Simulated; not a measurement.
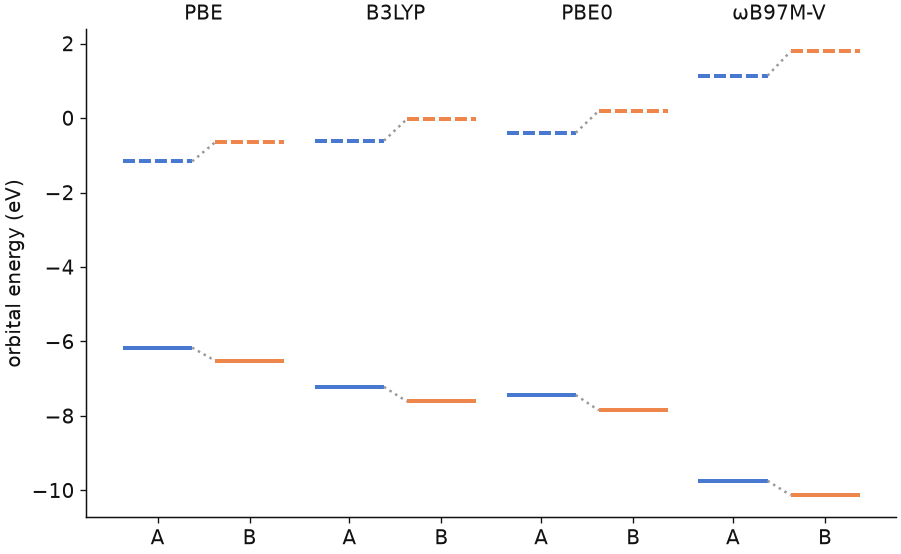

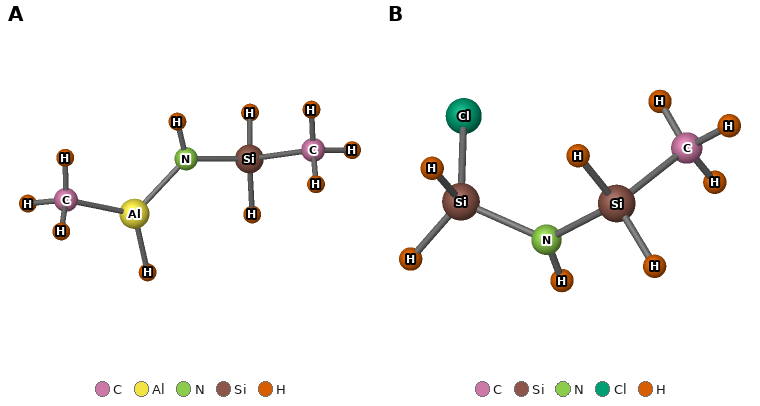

One change: A, C₂H₁₀AlNSi (SMILES [CH3][AlH][NH][SiH2]C), becomes B, CH₈ClNSi₂ (SMILES C[SiH2]N[SiH2]Cl). CH₄Al (bound through Al) on N is replaced by SiH₂Cl (bound through Si). HOMO (solid) and LUMO (dashed) computed in def2-TZVPP at PBE0-D4/def2-TZVP geometries, both minima by their frequencies, gas phase. Empty levels above zero depend strongly on the basis.

What does the change do to HOMO and LUMO?

PBE: the HOMO falls by 0.35 eV, the LUMO rises by 0.51 eV, and the separation goes from 5.00 to 5.87 eV. B3LYP: the HOMO falls by 0.39 eV, the LUMO rises by 0.58 eV, and the separation goes from 6.61 to 7.59 eV. PBE0: the HOMO falls by 0.41 eV, the LUMO rises by 0.59 eV, and the separation goes from 7.04 to 8.05 eV. ωB97M-V: the HOMO falls by 0.39 eV, the LUMO rises by 0.65 eV, and the separation goes from 10.88 to 11.92 eV.

Do the functionals agree on the effect?

They agree on the direction for both levels; the HOMO shift lies between −0.41 and −0.35 eV and the LUMO shift between 0.51 and 0.65 eV, while the separations themselves differ by up to 6.0 eV between functionals.

Caveats: one conformer of each flexible molecule.
